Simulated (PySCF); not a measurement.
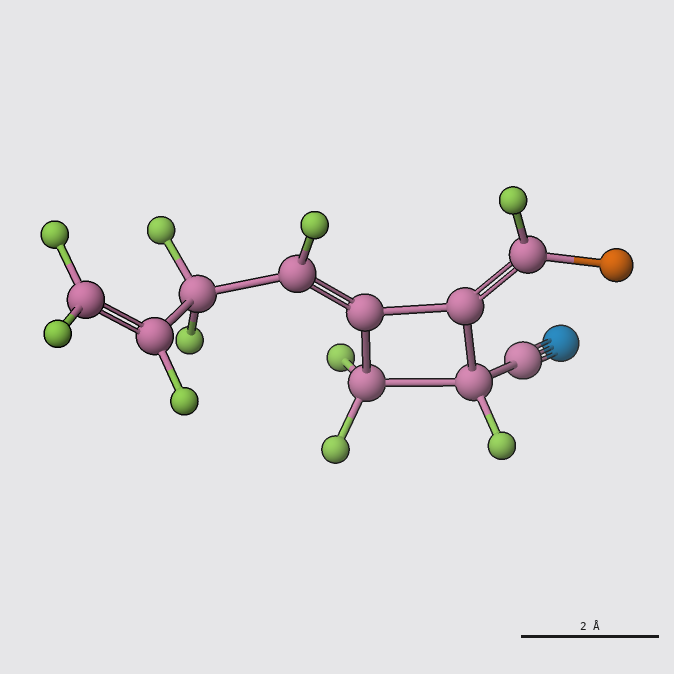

Multiple sticks mark multiple bonds (one Kekulé form). Colours: carbon pink, nitrogen blue, fluorine orange, hydrogen green.

Count the atoms of each element.

Answer. C10H10FN, 22 atoms: 10 carbon, 10 hydrogen, 1 fluorine and 1 nitrogen.

Write the SMILES.

Answer. C=CC/C=C1\C[C@@H](C#N)\C1=C/F

Describe its rings.

Answer. Independent rings (smallest set): 1 of 4 members.

More results for the same structure follow; atom numbers are the same in all pictures, views and colours differ. The geometry was computed by an optimisation with PBE0-D3(BJ)/def2-SVP. No frequency run is at hand to confirm it as a minimum.

## Shape

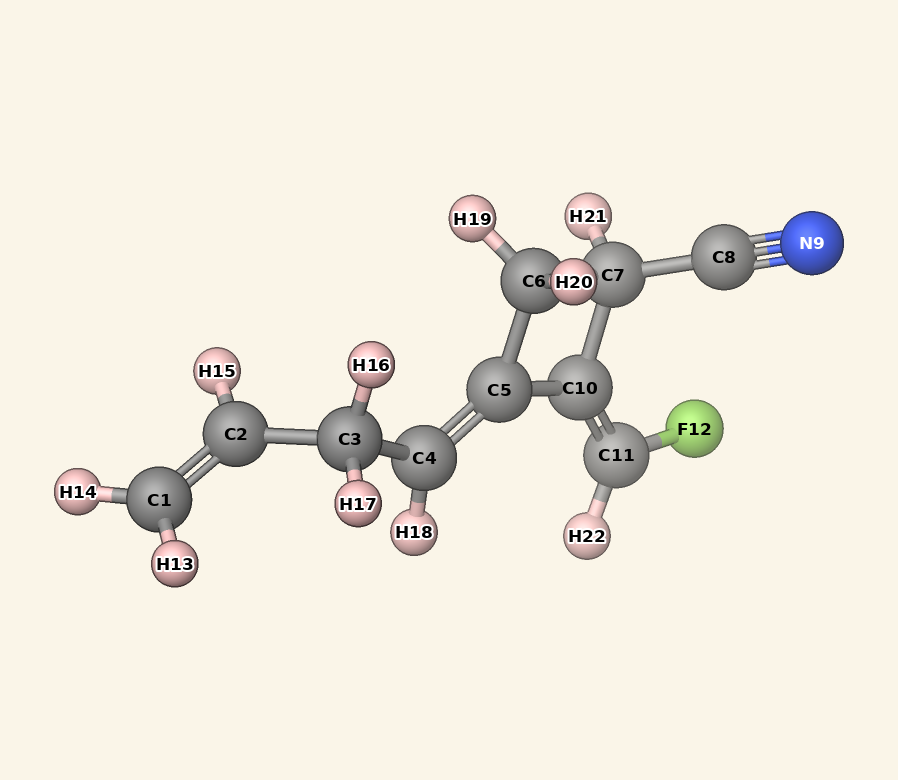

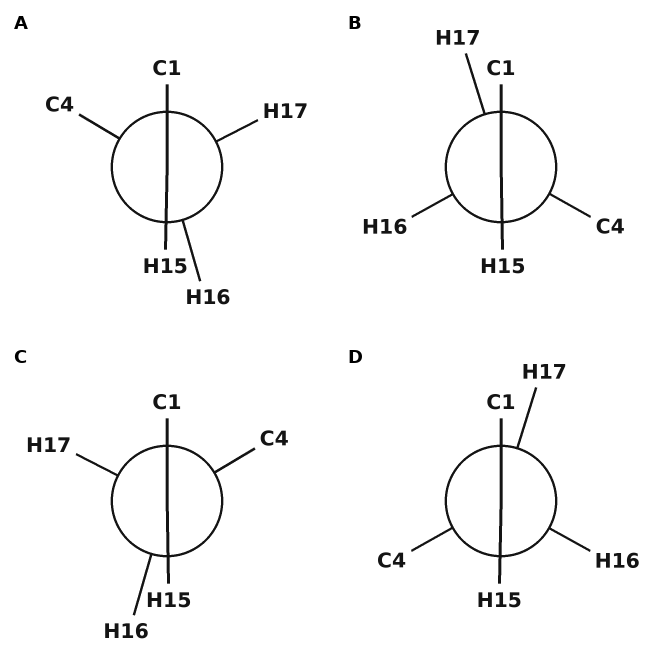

Depth is shown by fading: the farther an atom, the more it takes the colour of the background. Bonds that would overlap in a projection are set slightly apart. No frequency run is at hand to confirm it as a minimum.

Which Newman projection shows the view along C2–C3, with C2 in front?

Answer. B. The torsion angle C1–C2–C3–C4 is 119°, anticlinal.

## Charges

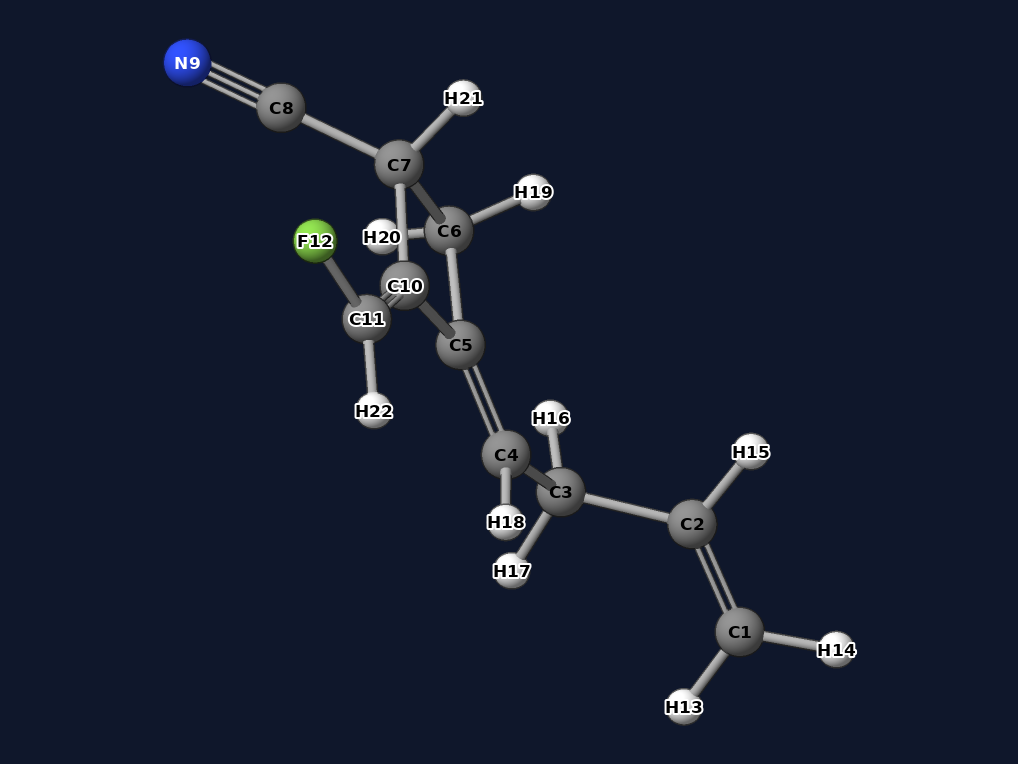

The questions are on IAO charges. No frequency run is at hand to confirm it as a minimum. Properties computed with PBE0/pcSseg-1 in acetone (IEF-PCM) (PySCF 2.14.0).

Which atom carries the highest charge (most positive or least negative)?

Answer. H21 (0.20 e).

And the lowest?

Answer. C1 (−0.33 e).

List the IAO charges.

```json
{"atom": "C1", "value (e)": "−0.33"}
{"atom": "C2", "value (e)": "−0.13"}
{"atom": "C3", "value (e)": "−0.26"}
{"atom": "C4", "value (e)": "−0.15"}
{"atom": "C5", "value (e)": "−0.01"}
{"atom": "C6", "value (e)": "−0.26"}
{"atom": "C7", "value (e)": "−0.16"}
{"atom": "C8", "value (e)": "0.17"}
{"atom": "N9", "value (e)": "−0.31"}
{"atom": "C10", "value (e)": "−0.06"}
{"atom": "C11", "value (e)": "0.14"}
{"atom": "F12", "value (e)": "−0.26"}
{"atom": "H13", "value (e)": "0.15"}
{"atom": "H14", "value (e)": "0.15"}
{"atom": "H15", "value (e)": "0.15"}
{"atom": "H16", "value (e)": "0.15"}
{"atom": "H17", "value (e)": "0.15"}
{"atom": "H18", "value (e)": "0.16"}
{"atom": "H19", "value (e)": "0.17"}
{"atom": "H20", "value (e)": "0.17"}
{"atom": "H21", "value (e)": "0.20"}
{"atom": "H22", "value (e)": "0.18"}
```

## Electronic properties

No frequency run is at hand to confirm it as a minimum. Properties computed with PBE0/pcSseg-1 in tetrahydrofuran (IEF-PCM) (PySCF 2.14.0).

Predict the main results.

- dipole moment: 6.02 D
- HOMO energy (Kohn–Sham orbital): −6.60 eV
- LUMO energy (Kohn–Sham orbital): −1.28 eV
- HOMO–LUMO gap: 5.32 eV

## Ring current

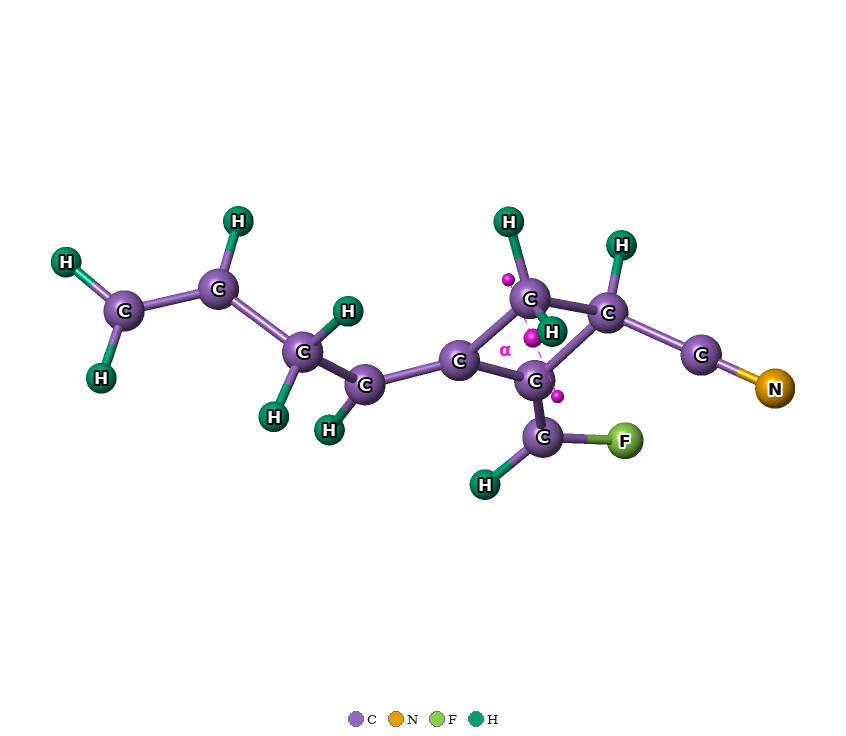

The small points mark where nucleus-independent chemical shifts (NICS) were computed: at the centre of each lettered ring and 1 Å above and below it. No frequency run is at hand to confirm it as a minimum. Level of theory: GIAO PBE0/pcSseg-1 NMR shielding, non-relativistic, IEF-PCM acetone (PySCF 2.14.0).

Give NICS(0), NICS(1) and the out-of-plane component NICS(1)zz for each ring (means of the two sides).

```json
{"ring": "α", "members": "C4", "NICS(0)": "0.2", "NICS(1)": "−1.6", "NICS(1)zz": "2.0"}
```

Values in ppm.

Wall times with 22 atoms in the input: PBE0/pcSseg-1 NMR shielding (2 runs), 93 to 98 s each; PBE0-D3(BJ)/def2-SVP geometry optimisation, 7.6 min. They ran on one thread (processor not recorded). The times give a sense of scale, and aren't a controlled comparison.
